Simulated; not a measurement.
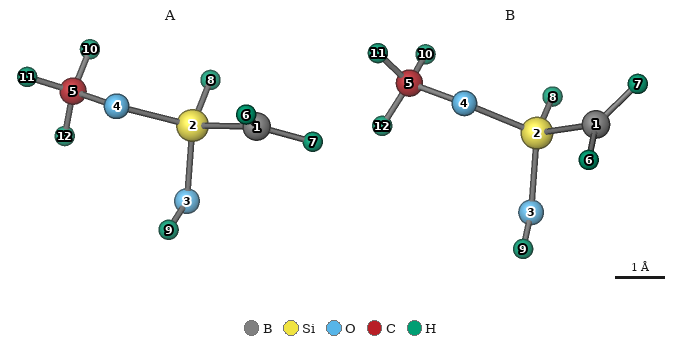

Two geometries of CH7BO2Si, drawn at one scale. One is the start of a relaxation, the other its converged end. The picture is a ball-and-stick view, seen at a tilt.

The calculation used RKS r2SCAN/6-31G. (no spin polarisation; force threshold 0.02 eV/Å; at most 40 steps)

> Which one is relaxed?

Structure B is the relaxed one. The run prepares the start of a later molecular dynamics calculation, from a guessed geometry. The atom that moves furthest after the best rigid fit is H7 (1.31 Å). Largest moves by element: H 1.31 Å, O 0.26 Å, Si 0.21 Å, C 0.19 Å, B 0.10 Å. Among the contacts that change: B1–Si2 1.930 → 2.021 Å, Si2–H8 1.430 → 1.504 Å, O3–H9 1.046 → 0.973 Å, B1–H6 1.124 → 1.196 Å. Bond angles that change, for instance: Si2–O3–H9 102.4° → 121.4°, Si2–O4–C5 106.3° → 123.5°, B1–Si2–H8 110.7° → 119.9°. Among other motions, groups turn about B1–Si2 by about 70°. After 23 accepted moves (25 points after the start) the energy has fallen by 17.4 kcal/mol. Largest force component: 2.8 eV/Å at the start, 0.017 eV/Å at the end. The line search rejected the trial steps at points 8, 11 of the run, counted from 0.

Timing: the r2SCAN/6-31G relaxation behind this (12 atoms in its input) took 1.7 min of wall time on 2 threads of Arm Neoverse N1. The command was `dft run input.yaml --threads 2 --pin off --max-ram 3072MiB --backend cpu --events-out ev --progress --plain --runs-dir out`. The host was shared, so the time is rough. The program was a development build.
